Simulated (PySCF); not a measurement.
## CH5OSi: excited-state calculation

The run: excited-state calculation of CH5OSi, multiplicity 2, SMILES [CH2][SiH2]O. Method and program: TDA (TPSSh)/def2-SVPD, UKS (PySCF 2.14.0).

The geometry comes from this level: PBE0-D4/def2-TZVP.

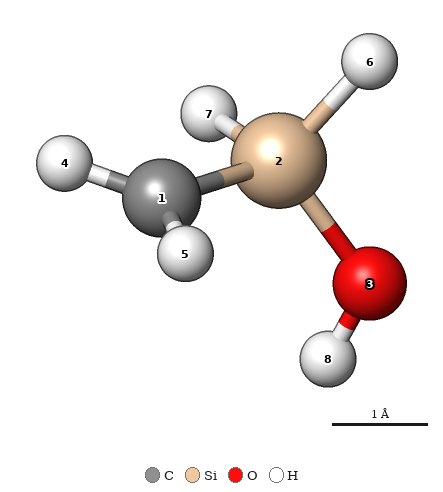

Figure 1. The input geometry (ball-and-stick view, seen at a tilt; atoms are numbered from 1 in the order of the input). Bond lengths as drawn: C–H 1.09 Å, C–Si 1.84 Å, H–O 0.96 Å, H–Si 1.48 to 1.49 Å and O–Si 1.65 Å.

**Key numbers**

- outcome: converged
- total energy: −405.665039 hartree
- basis functions: 107
- ⟨S²⟩: 0.755
- dipole moment: 1.69 D
- lowest excitation: 4.15 eV
- hardware: 1 thread of Arm Neoverse V2, 24 GiB of memory available, shared host
- wall time: 19 min
- peak memory: 0.88 GiB

**The input (job.py)**
```python
from pyscf import gto, dft, tdscf

molecule = gto.Mole()
molecule.atom = 'start.xyz'
molecule.spin = 1
molecule.verbose = 3
molecule.max_memory = 1860
molecule.charge = 0
molecule.basis = 'def2-svpd'
molecule.build()

myscf = dft.UKS(molecule, xc='tpssh')
myscf.grids.level = 4
myscf.conv_tol = 1e-10
myscf.kernel()
if not myscf.converged:
    myscf = myscf.newton().run(myscf.mo_coeff, myscf.mo_occ)

e_tot = myscf.e_tot
print(f'total energy: {e_tot:.8f} hartree')

td = tdscf.TDA(myscf)
td.nstates = 3
td.kernel()
td.analyze()
roots = td.e * 27.211386
osc = td.oscillator_strength()
print('state   eV      nm      f')
for i, (w, f) in enumerate(zip(roots, osc), 1):
    print('%3d %9.4f %8.1f %9.5f' % (i, w, 1239.842 / w, f))
```

**File start.xyz**
```
8
CH5OSi
C     -0.861500     0.517800    -0.791400
Si     0.654000    -0.005200     0.111100
O      0.302800    -0.724400     1.554400
H     -0.970800     0.416800    -1.867000
H     -1.703100     0.991500    -0.293300
H      1.495600     1.161100     0.480600
H      1.431000    -0.912300    -0.779800
H     -0.255800    -1.502300     1.529400
```

Command:
```bash
OMP_NUM_THREADS=1 python job.py
```

**The program's output**
```
WARN: HOMO -0.232893331704754 >= LUMO -0.232893331704751

converged SCF energy = -405.665039289721  <S^2> = 0.75470783  2S+1 = 2.0047023
total energy: -405.66503929 hartree
Excitation energies (eV)
[4.15305287 4.86335403 5.85938584]

** Excitation energies and oscillator strengths **
state   eV      nm      f
  1    4.1531    298.5   0.00324
  2    4.8634    254.9   0.01198
  3    5.8594    211.6   0.00048
```

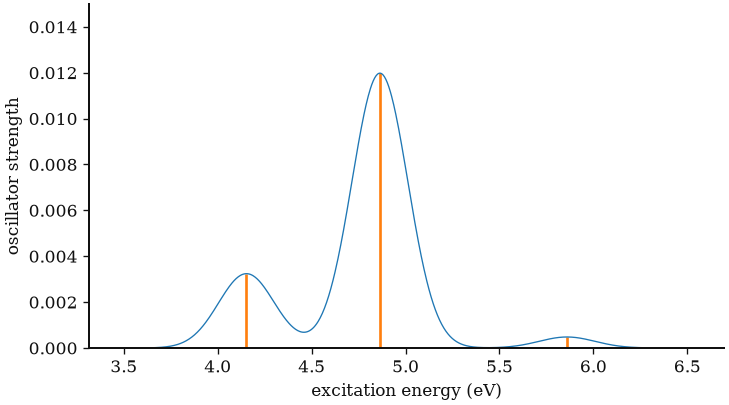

Figure 2. Computed excitations as sticks (degenerate states added up, dark ones marked on the axis), with a Gaussian envelope of 0.35 eV full width at half maximum, scaled to the tallest. Of the 3 states the lowest lies at 4.15 eV (f = 0.003); the strongest line is at 4.86 eV, or 255 nm (f = 0.012).
